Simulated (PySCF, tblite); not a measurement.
# AsBFH3: dynamics, then NMR shifts and electronic excitations on frames

How do NMR shifts and electronic excitations of AsBFH3 (`FB[AsH2]`) change as the atoms move?

The runs use tblite 0.8.0 and PySCF 2.14.0, with density-fitted response routines of our own; the level of theory stands in each step. All values are computed, except where a source is named. Atoms are numbered from 0 throughout.

## 1. The starting structure

6 atoms, charge 0, multiplicity 1; geometry from: GFN2-xTB.

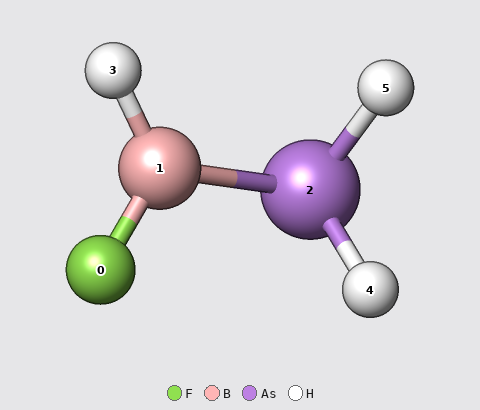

The starting geometry (fluorine green, boron pink, arsenic purple, hydrogen white), atoms numbered.

## 2. A short Langevin run with GFN2-xTB

The job: settings as JSON, then the geometry in Å.

```
{"job": {"kind": "md", "xc": "GFN2-xTB", "basis": "xTB", "temperature": 400, "steps": 2000, "every": 50, "frames": 5}, "charge": 0, "multiplicity": 1}
F      1.521780     1.094398     0.083913
B      0.879875    -0.045459    -0.063608
As    -1.028178    -0.024996    -0.699242
H      1.525592    -1.012480     0.127301
H     -1.433835     1.063148     0.247144
H     -1.462112    -1.072619     0.282917
```

Level: GFN2-xTB Langevin dynamics, gas phase.

On the command line:

```console
$ OMP_NUM_THREADS=1 python probes_run.py task.json out
```

The driver reads the jobs from task.json and runs them one after another.

The log of the run:

```text
t/fs     T/K      E/eV
    0.0   184.9   -269.11344
   25.0   192.8   -269.00347
   50.0   266.5   -269.00388
   75.0   291.0   -268.93350
  100.0   273.9   -268.94545
  125.0   401.4   -269.05425
  150.0   362.3   -268.89614
  175.0   436.4   -268.91068
  200.0   343.3   -268.88015
  225.0   249.5   -268.84264
  250.0   364.5   -269.00652
  275.0   318.5   -269.04813
  300.0   183.0   -268.99099
  325.0   459.5   -269.02899
  350.0   330.2   -268.97240
  375.0   403.6   -268.92218
  400.0   237.4   -268.79388
  425.0   211.4   -268.95391
  450.0   185.4   -268.99010
  475.0   257.7   -268.98887
  500.0   340.6   -269.00734
  525.0   324.5   -268.88983
  550.0   468.7   -268.92331
  575.0   306.1   -268.89068
  600.0   531.8   -268.94851
  625.0   420.2   -268.82919
  650.0   294.4   -268.84605
  675.0   545.3   -268.94378
  700.0   281.9   -268.56535
  725.0   363.7   -268.82634
  750.0   215.1   -268.80460
  775.0   181.3   -268.72228
  800.0   324.1   -268.94936
  825.0   405.0   -268.91266
  850.0   336.1   -268.85364
  875.0   319.8   -268.73187
  900.0   542.2   -268.79124
  925.0   469.5   -268.75805
  950.0   539.4   -268.87823
  975.0   462.0   -269.01367
 1000.0   312.6   -268.87473
```

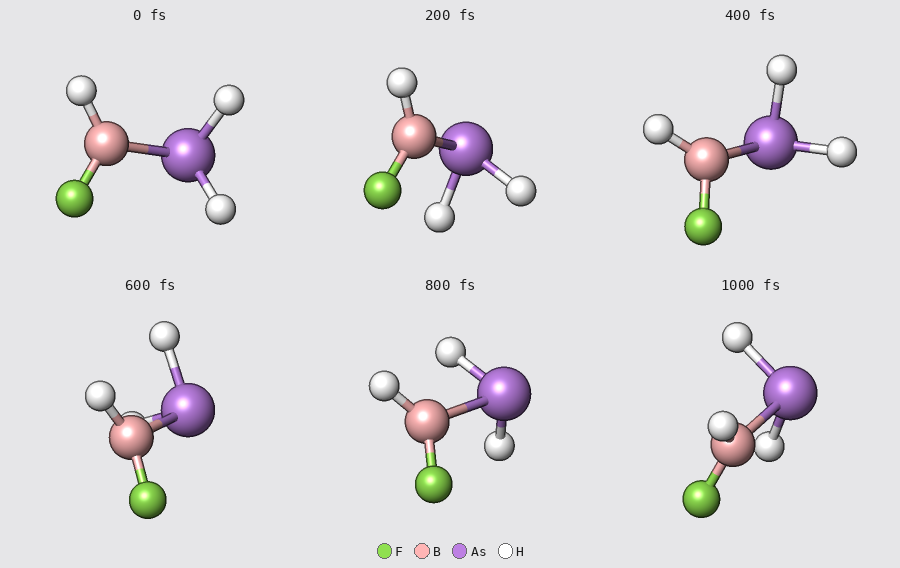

Frames of the run.

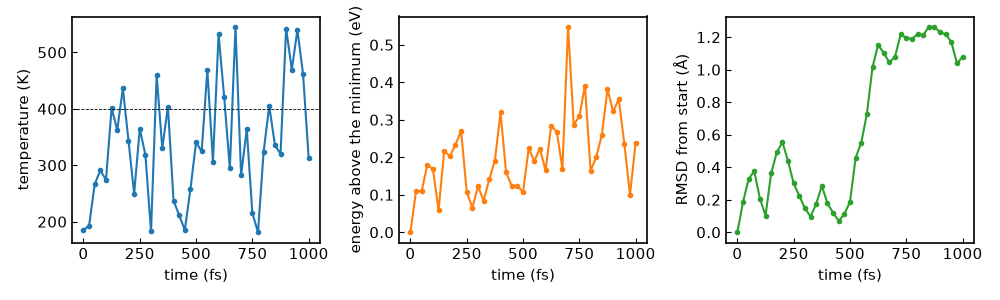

Temperature, potential energy and distance from the start.

Positions (Å) and forces (eV/Å) at 1000 fs:

```xyz
6

F     1.175    0.780   -0.067    0.335    1.282   -0.561
B     0.808   -0.276    0.557   -0.844   -1.748   -0.304
As   -0.653   -1.474   -0.439    0.038    0.339    1.234
H     1.373   -0.520    1.542    0.070   -0.110    0.369
H     0.333   -2.511   -0.930    0.078    0.478   -0.272
H    -0.671   -0.505   -1.565    0.324   -0.241   -0.466
```

## 3. NMR shieldings: 250 fs, PBE0/pcSseg-1

The job: settings as JSON, then the geometry in Å.

```
{"job": {"kind": "nmr", "xc": "PBE0", "basis": "pcSseg-1", "pop": false}, "charge": 0, "multiplicity": 1}
F      1.067600     0.673500     0.794800
B      0.513600    -0.498600     0.527300
As    -0.991100    -0.523000    -0.783500
H      1.035300    -1.412900     1.106000
H     -1.209000     0.973600    -0.943300
H     -1.924700    -0.661700     0.329900
```

Level: GIAO PBE0/pcSseg-1 NMR shielding, non-relativistic, gas phase.

The log of the run:

```text
coarse grid: 25232 points
cycle   1  E = -2361.7079794732  dE = -6.907e-01  |g| = 7.732e-01  |ddm| = 2.156e+00
cycle   2  E = -2361.6683159171  dE =  3.966e-02  |g| = 8.147e-01  |ddm| = 7.669e-01
cycle   3  E = -2361.7429164398  dE = -7.460e-02  |g| = 2.046e-01  |ddm| = 6.105e-01
cycle   4  E = -2361.7490179285  dE = -6.101e-03  |g| = 3.561e-02  |ddm| = 1.370e-01
cycle   5  E = -2361.7491111205  dE = -9.319e-05  |g| = 5.448e-03  |ddm| = 2.394e-02
cycle   6  E = -2361.7491155618  dE = -4.441e-06  |g| = 1.322e-03  |ddm| = 8.370e-03
final grid: 52008 points
cycle   7  E = -2361.7491251986  dE = -4.135e-08  |g| = 1.589e-03  |ddm| = 3.685e-03
cycle   8  E = -2361.7491251235  dE =  7.511e-08  |g| = 1.971e-03  |ddm| = 3.691e-03
cycle   9  E = -2361.7491257393  dE = -6.158e-07  |g| = 1.237e-04  |ddm| = 1.762e-03
cycle  10  E = -2361.7491257440  dE = -4.686e-09  |g| = 2.691e-05  |ddm| = 1.477e-04
cycle  11  E = -2361.7491257441  dE = -9.595e-11  |g| = 2.028e-06  |ddm| = 1.949e-05
converged SCF energy = -2361.7491257441

GIAO shielding tensors (ppm)
atom      isotropic    diamagn.    paramagn.     s11        s22        s33       span
  0 F      101.398     469.470    -368.072   -146.638    -33.195    484.027    630.666
  1 B       28.453     188.079    -159.626    -58.020     59.919     83.460    141.479
  2 As    1836.921    2879.282   -1042.361   1719.888   1778.557   2012.318    292.431
  3 H       24.822      27.757      -2.935     21.988     23.729     28.748      6.760
  4 H       28.784      29.517      -0.733     22.243     23.706     40.403     18.161
  5 H       29.827      29.907      -0.080     23.321     24.250     41.912     18.591
```

Wall time 13 s (1 thread of Intel Xeon at 2.50GHz, shared host); peak memory 0.39 GiB.

The references, computed at this level on geometries of the same kind, shield at (ppm): 1H TMS 31.72, 19F CFCl3 170.9, 11B BF3·OEt2 100.1, 75As AsH3 1989. Their shielding less the atom's gives the shift. The references are single molecules in the gas phase, so shifts against H2O, NH3, PH3, H3PO4 or CFCl3 are not on the usual liquid scales and can be off by tens of ppm. Shifts against hydride references such as AlH4− lie on their own scale. Each atom is listed at this fixed geometry, with no averaging over motion; a spectrum would average atoms that exchange fast.

```
atoms                          environment  σ (ppm)  δ (ppm)
   H3  hydrogen on a boron bonded to As, F    24.82     6.90
   H4   hydrogen on an arsenic bonded to B    28.78     2.93
   H5   hydrogen on an arsenic bonded to B    29.83     1.89
   F0                 fluorine bonded to B    101.4     69.5
   B1             boron bonded to As, F, H     28.5     71.6
  As2             arsenic bonded to B, 2 H     1837      152
```

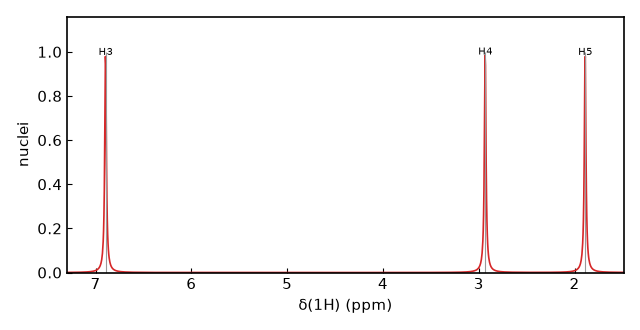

1H lines at the computed shifts, without couplings. Lines are broadened to a width of 0.02 ppm (Lorentzian).

## 4. Ultraviolet spectrum: 250 fs, PBE0/def2-SVPD

Same as in step 3 but for these lines:

```diff
@@ -1,2 +1,2 @@
-{"job": {"kind": "nmr", "xc": "PBE0", "basis": "pcSseg-1", "pop": false}, "charge": 0, "multiplicity": 1}
+{"job": {"kind": "uv", "xc": "PBE0", "basis": "def2-SVPD", "nstates": 5, "ntriplets": 0}, "charge": 0, "multiplicity": 1}
 F      1.067600     0.673500     0.794800
```

With the program's defaults for keys left out, this is: TDDFT PBE0/def2-SVPD, vertical, gas phase, core orbitals frozen in the response.

The log of the run:

```text
coarse grid: 25232 points
cycle   1  E = -2361.6018387912  dE = -6.050e-01  |g| = 4.092e-01  |ddm| = 2.848e+00
cycle   2  E = -2361.5661582530  dE =  3.568e-02  |g| = 6.299e-01  |ddm| = 8.085e-01
cycle   3  E = -2361.6297963654  dE = -6.364e-02  |g| = 5.050e-02  |ddm| = 4.480e-01
cycle   4  E = -2361.6302292164  dE = -4.329e-04  |g| = 7.577e-03  |ddm| = 6.167e-02
cycle   5  E = -2361.6302433837  dE = -1.417e-05  |g| = 2.430e-03  |ddm| = 1.512e-02
cycle   6  E = -2361.6302454999  dE = -2.116e-06  |g| = 6.102e-04  |ddm| = 4.970e-03
final grid: 52008 points
cycle   7  E = -2361.6302526663  dE =  3.305e-09  |g| = 6.771e-04  |ddm| = 2.179e-03
cycle   8  E = -2361.6302526398  dE =  2.652e-08  |g| = 7.658e-04  |ddm| = 2.116e-03
cycle   9  E = -2361.6302527670  dE = -1.272e-07  |g| = 1.221e-05  |ddm| = 1.109e-03
cycle  10  E = -2361.6302527670  dE = -1.364e-11  |g| = 7.100e-06  |ddm| = 1.310e-05
converged SCF energy = -2361.6302527670

Static polarisability (au): isotropic 47.131, principal 40.588 45.006 55.800

Singlet excitations
state   eV       nm        f      main configurations
  1   4.8009    258.3   0.02613   H->L 0.94
  2   6.1644    201.1   0.01755   H-1->L 0.93
  3   6.4644    191.8   0.02561   H->L+1 0.88, H->L+2 0.08
  4   6.6725    185.8   0.08481   H->L+2 0.89, H->L+1 0.08
  5   7.5572    164.1   0.10431   H->L+3 0.81, H-2->L 0.09
```

It took 12 s on 1 thread of Intel Xeon at 2.50GHz, shared host; peak memory 0.44 GiB.

Frontier orbitals and where they lie:

```
orbital      eV                       atoms
 HOMO−3  -11.99  B1 28 %, F0 24 %, As2 20 %
 HOMO−2  -10.63  As2 45 %, H5 24 %, H4 19 %
 HOMO−1   -9.15  As2 34 %, B1 25 %, F0 13 %
   HOMO   -7.53   As2 63 %, B1 14 %, F0 8 %
   LUMO   -1.35  B1 50 %, F0 17 %, As2 16 %
 LUMO+1    0.27  As2 38 %, B1 35 %, H5 12 %
 LUMO+2    0.40  As2 45 %, H4 25 %, B1 20 %
```

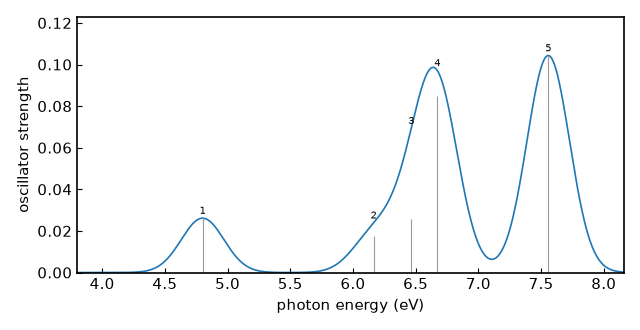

Absorption spectrum from the 5 singlet states computed; above the last one it falls off for lack of states. Lines are broadened to a width of 0.40 eV (Gaussian).

Further results of this job:

```
           property  computed
  dipole moment (D)      0.55
polarisability (Å³)      6.98
 HOMO–LUMO gap (eV)      6.18
      −ε(HOMO) (eV)      7.53
```

## 5. Shielding tensors: 425 fs, PBE0/pcSseg-1

The job: settings as JSON, then the geometry in Å.

```
{"job": {"kind": "nmr", "xc": "PBE0", "basis": "pcSseg-1", "pop": false}, "charge": 0, "multiplicity": 1}
F      0.587900     0.807900     0.624500
B      0.433900    -0.454700     0.218500
As    -1.086000    -1.157400    -0.686200
H      1.331200    -1.120500     0.645700
H     -2.028500    -0.664300     0.334600
H     -1.088400    -2.479000     0.009800
```

With the program's defaults for keys left out, this is: GIAO PBE0/pcSseg-1 NMR shielding, non-relativistic, gas phase.

The log of the run:

```text
coarse grid: 25232 points
cycle   1  E = -2361.7035028411  dE = -6.249e-01  |g| = 7.739e-01  |ddm| = 2.184e+00
cycle   2  E = -2361.6644836567  dE =  3.902e-02  |g| = 8.138e-01  |ddm| = 8.230e-01
cycle   3  E = -2361.7380185486  dE = -7.353e-02  |g| = 2.041e-01  |ddm| = 6.479e-01
cycle   4  E = -2361.7440525096  dE = -6.034e-03  |g| = 3.745e-02  |ddm| = 1.387e-01
cycle   5  E = -2361.7441556122  dE = -1.031e-04  |g| = 5.768e-03  |ddm| = 2.552e-02
cycle   6  E = -2361.7441608609  dE = -5.249e-06  |g| = 1.246e-03  |ddm| = 8.499e-03
final grid: 52008 points
cycle   7  E = -2361.7441930334  dE = -2.578e-08  |g| = 1.485e-03  |ddm| = 3.474e-03
cycle   8  E = -2361.7441929664  dE =  6.695e-08  |g| = 1.824e-03  |ddm| = 3.445e-03
cycle   9  E = -2361.7441935488  dE = -5.824e-07  |g| = 1.057e-04  |ddm| = 1.637e-03
cycle  10  E = -2361.7441935527  dE = -3.851e-09  |g| = 6.945e-06  |ddm| = 1.345e-04
cycle  11  E = -2361.7441935527  dE =  1.819e-12  |g| = 3.366e-06  |ddm| = 9.101e-06
converged SCF energy = -2361.7441935527

GIAO shielding tensors (ppm)
atom      isotropic    diamagn.    paramagn.     s11        s22        s33       span
  0 F      132.222     469.750    -337.527    -84.029    -52.086    532.782    616.810
  1 B       25.062     186.704    -161.642    -73.278     60.988     87.476    160.754
  2 As    1883.474    2879.427    -995.953   1712.259   1871.153   2067.010    354.751
  3 H       24.748      28.451      -3.702     21.649     22.842     29.755      8.106
  4 H       29.288      29.863      -0.575     22.173     24.042     41.649     19.476
  5 H       29.140      29.096       0.044     21.806     23.975     41.639     19.834
```

Run time: 9.2 s. Hardware: 1 thread of Intel Xeon at 2.50GHz, shared host; peak memory 0.39 GiB.

This run: δ F0 38.7, B1 75.0, As2 105, H3 6.97, H5 2.58 ppm.

## 6. TDDFT and polarisability: 425 fs, PBE0/def2-SVPD

Same as in step 5 but for these lines:

```diff
@@ -1,2 +1,2 @@
-{"job": {"kind": "nmr", "xc": "PBE0", "basis": "pcSseg-1", "pop": false}, "charge": 0, "multiplicity": 1}
+{"job": {"kind": "uv", "xc": "PBE0", "basis": "def2-SVPD", "nstates": 5, "ntriplets": 0}, "charge": 0, "multiplicity": 1}
 F      0.587900     0.807900     0.624500
```

With the program's defaults for keys left out, this is: TDDFT PBE0/def2-SVPD, vertical, gas phase, core orbitals frozen in the response.

The log of the run:

```text
coarse grid: 25232 points
cycle   1  E = -2361.5977736431  dE = -5.394e-01  |g| = 4.052e-01  |ddm| = 2.903e+00
cycle   2  E = -2361.5631773233  dE =  3.460e-02  |g| = 6.218e-01  |ddm| = 8.210e-01
cycle   3  E = -2361.6247693056  dE = -6.159e-02  |g| = 5.066e-02  |ddm| = 4.694e-01
cycle   4  E = -2361.6251755551  dE = -4.062e-04  |g| = 8.099e-03  |ddm| = 5.874e-02
cycle   5  E = -2361.6251849417  dE = -9.387e-06  |g| = 2.192e-03  |ddm| = 1.429e-02
final grid: 52008 points
cycle   6  E = -2361.6251965008  dE = -4.605e-07  |g| = 1.978e-03  |ddm| = 6.983e-03
cycle   7  E = -2361.6251966404  dE = -1.396e-07  |g| = 1.902e-03  |ddm| = 5.814e-03
cycle   8  E = -2361.6251972139  dE = -5.735e-07  |g| = 1.605e-04  |ddm| = 2.618e-03
cycle   9  E = -2361.6251972194  dE = -5.512e-09  |g| = 3.725e-05  |ddm| = 2.063e-04
cycle  10  E = -2361.6251972196  dE = -2.415e-10  |g| = 7.539e-06  |ddm| = 4.220e-05
converged SCF energy = -2361.6251972196

Static polarisability (au): isotropic 46.064, principal 40.464 43.278 54.452

Singlet excitations
state   eV       nm        f      main configurations
  1   4.8917    253.5   0.02672   H->L 0.93
  2   6.3741    194.5   0.02353   H->L+1 0.92
  3   6.6027    187.8   0.05203   H-1->L 0.85
  4   6.9533    178.3   0.07468   H->L+2 0.93
  5   7.6861    161.3   0.00869   H-2->L 0.93
```

It took 12 s on 1 thread of Intel Xeon at 2.50GHz, shared host; peak memory 0.44 GiB.

This run: HOMO -7.69 eV, LUMO -1.41 eV; lowest singlet 4.89 eV.

## 7. Nuclear shieldings: 625 fs, PBE0/pcSseg-1

The job: settings as JSON, then the geometry in Å.

```
{"job": {"kind": "nmr", "xc": "PBE0", "basis": "pcSseg-1", "pop": false}, "charge": 0, "multiplicity": 1}
F      0.216400     0.985600     0.668400
B      0.113700    -0.273100     0.403900
As    -1.121000    -1.025100    -0.878300
H      1.159100    -0.774300     0.741600
H     -0.119000    -2.070200    -1.404500
H     -0.463700     0.027200    -1.752800
```

Level: GIAO PBE0/pcSseg-1 NMR shielding, non-relativistic, gas phase.

The log of the run:

```text
coarse grid: 25232 points
cycle   1  E = -2361.6982377317  dE = -6.194e-01  |g| = 7.708e-01  |ddm| = 2.173e+00
cycle   2  E = -2361.6661322284  dE =  3.211e-02  |g| = 7.845e-01  |ddm| = 7.524e-01
cycle   3  E = -2361.7328165850  dE = -6.668e-02  |g| = 1.910e-01  |ddm| = 5.872e-01
cycle   4  E = -2361.7380711731  dE = -5.255e-03  |g| = 3.543e-02  |ddm| = 1.264e-01
cycle   5  E = -2361.7381646325  dE = -9.346e-05  |g| = 5.361e-03  |ddm| = 2.300e-02
cycle   6  E = -2361.7381692555  dE = -4.623e-06  |g| = 1.179e-03  |ddm| = 8.274e-03
final grid: 52008 points
cycle   7  E = -2361.7381802962  dE = -2.299e-08  |g| = 1.418e-03  |ddm| = 3.725e-03
cycle   8  E = -2361.7381802366  dE =  5.959e-08  |g| = 1.760e-03  |ddm| = 3.437e-03
cycle   9  E = -2361.7381807413  dE = -5.047e-07  |g| = 9.908e-05  |ddm| = 1.624e-03
cycle  10  E = -2361.7381807448  dE = -3.560e-09  |g| = 1.026e-05  |ddm| = 1.414e-04
cycle  11  E = -2361.7381807448  dE = -9.095e-12  |g| = 3.137e-06  |ddm| = 1.077e-05
converged SCF energy = -2361.7381807448

GIAO shielding tensors (ppm)
atom      isotropic    diamagn.    paramagn.     s11        s22        s33       span
  0 F      115.877     469.092    -353.215   -110.604    -54.924    513.159    623.762
  1 B       27.794     188.901    -161.106    -67.226     60.641     89.969    157.195
  2 As    1803.854    2879.739   -1075.885   1612.879   1807.841   1990.842    377.963
  3 H       24.541      28.814      -4.273     21.977     22.248     29.399      7.423
  4 H       28.291      28.517      -0.226     21.738     23.245     39.888     18.150
  5 H       28.791      29.038      -0.247     21.969     25.091     39.314     17.345
```

It took 17 s on 1 thread of Intel Xeon at 2.50GHz, shared host; peak memory 0.41 GiB.

This run: δ F0 55.1, B1 72.3, As2 185, H3 7.18, H4 3.43 ppm.

## 8. Excited states and response: 625 fs, PBE0/def2-SVPD

Same as in step 7 but for these lines:

```diff
@@ -1,2 +1,2 @@
-{"job": {"kind": "nmr", "xc": "PBE0", "basis": "pcSseg-1", "pop": false}, "charge": 0, "multiplicity": 1}
+{"job": {"kind": "uv", "xc": "PBE0", "basis": "def2-SVPD", "nstates": 5, "ntriplets": 0}, "charge": 0, "multiplicity": 1}
 F      0.216400     0.985600     0.668400
```

With the program's defaults for keys left out, this is: TDDFT PBE0/def2-SVPD, vertical, gas phase, core orbitals frozen in the response.

The log of the run:

```text
coarse grid: 25232 points
cycle   1  E = -2361.5922794146  dE = -5.339e-01  |g| = 4.019e-01  |ddm| = 2.906e+00
cycle   2  E = -2361.5632513502  dE =  2.903e-02  |g| = 5.944e-01  |ddm| = 8.063e-01
cycle   3  E = -2361.6188682958  dE = -5.562e-02  |g| = 4.881e-02  |ddm| = 4.602e-01
cycle   4  E = -2361.6192591500  dE = -3.909e-04  |g| = 7.230e-03  |ddm| = 5.888e-02
cycle   5  E = -2361.6192673033  dE = -8.153e-06  |g| = 2.075e-03  |ddm| = 1.218e-02
final grid: 52008 points
cycle   6  E = -2361.6192755901  dE = -4.422e-07  |g| = 1.782e-03  |ddm| = 5.579e-03
cycle   7  E = -2361.6192757639  dE = -1.738e-07  |g| = 1.607e-03  |ddm| = 4.807e-03
cycle   8  E = -2361.6192763966  dE = -6.327e-07  |g| = 9.331e-05  |ddm| = 2.172e-03
cycle   9  E = -2361.6192763988  dE = -2.148e-09  |g| = 2.368e-05  |ddm| = 1.385e-04
cycle  10  E = -2361.6192763988  dE = -9.277e-11  |g| = 6.233e-06  |ddm| = 2.782e-05
converged SCF energy = -2361.6192763988

Static polarisability (au): isotropic 46.593, principal 41.127 44.519 54.133

Singlet excitations
state   eV       nm        f      main configurations
  1   4.7924    258.7   0.00492   H->L 0.96
  2   6.2847    197.3   0.01985   H->L+1 0.92
  3   6.5776    188.5   0.01931   H->L+2 0.83, H-1->L 0.10
  4   6.6469    186.5   0.04572   H-1->L 0.80, H->L+2 0.08
  5   7.7749    159.5   0.03741   H-2->L 0.73, H->L+3 0.14, H-1->L+1 0.09
```

Wall time 12 s (1 thread of Intel Xeon at 2.50GHz, shared host); peak memory 0.44 GiB.

This run: HOMO -7.60 eV, LUMO -1.26 eV; lowest singlet 4.79 eV.

## 9. Nuclear shieldings: 800 fs, PBE0/pcSseg-1

The job: settings as JSON, then the geometry in Å.

```
{"job": {"kind": "nmr", "xc": "PBE0", "basis": "pcSseg-1", "pop": false}, "charge": 0, "multiplicity": 1}
F      0.744500     1.080900     0.339400
B      0.791500    -0.175300    -0.132100
As    -1.010900    -0.921300    -0.877200
H      1.768900    -0.777600     0.024000
H     -0.187100    -1.728700    -1.811400
H     -1.354500    -0.008700    -1.970700
```

With the program's defaults for keys left out, this is: GIAO PBE0/pcSseg-1 NMR shielding, non-relativistic, gas phase.

The log of the run:

```text
coarse grid: 25232 points
cycle   1  E = -2361.7051341450  dE = -7.439e-01  |g| = 7.750e-01  |ddm| = 2.146e+00
cycle   2  E = -2361.6613929306  dE =  4.374e-02  |g| = 8.288e-01  |ddm| = 7.570e-01
cycle   3  E = -2361.7407236660  dE = -7.933e-02  |g| = 2.121e-01  |ddm| = 6.037e-01
cycle   4  E = -2361.7472008789  dE = -6.477e-03  |g| = 3.647e-02  |ddm| = 1.356e-01
cycle   5  E = -2361.7472945234  dE = -9.364e-05  |g| = 5.393e-03  |ddm| = 2.448e-02
cycle   6  E = -2361.7472988405  dE = -4.317e-06  |g| = 1.425e-03  |ddm| = 8.768e-03
final grid: 52008 points
cycle   7  E = -2361.7472075711  dE =  7.642e-08  |g| = 1.823e-03  |ddm| = 4.173e-03
cycle   8  E = -2361.7472073225  dE =  2.485e-07  |g| = 2.354e-03  |ddm| = 4.507e-03
cycle   9  E = -2361.7472083253  dE = -1.003e-06  |g| = 1.194e-04  |ddm| = 2.233e-03
cycle  10  E = -2361.7472083304  dE = -5.137e-09  |g| = 2.290e-05  |ddm| = 1.700e-04
cycle  11  E = -2361.7472083305  dE = -8.913e-11  |g| = 3.971e-06  |ddm| = 1.595e-05
converged SCF energy = -2361.7472083305

GIAO shielding tensors (ppm)
atom      isotropic    diamagn.    paramagn.     s11        s22        s33       span
  0 F      106.988     469.587    -362.599   -156.643    -20.391    497.997    654.640
  1 B       24.890     188.299    -163.410    -62.028     56.650     80.047    142.074
  2 As    1883.373    2878.441    -995.068   1720.260   1862.952   2066.907    346.647
  3 H       24.670      28.612      -3.942     20.325     24.116     29.568      9.242
  4 H       29.584      29.153       0.431     22.608     24.574     41.571     18.963
  5 H       29.555      30.165      -0.610     22.308     23.412     42.944     20.636
```

Wall time 12 s (1 thread of Intel Xeon at 2.50GHz, shared host); peak memory 0.39 GiB.

Key values: δ F0 64.0, B1 75.2, As2 105, H3 7.05, H5 2.16 ppm.

(Part 1 of 2 ends here.)
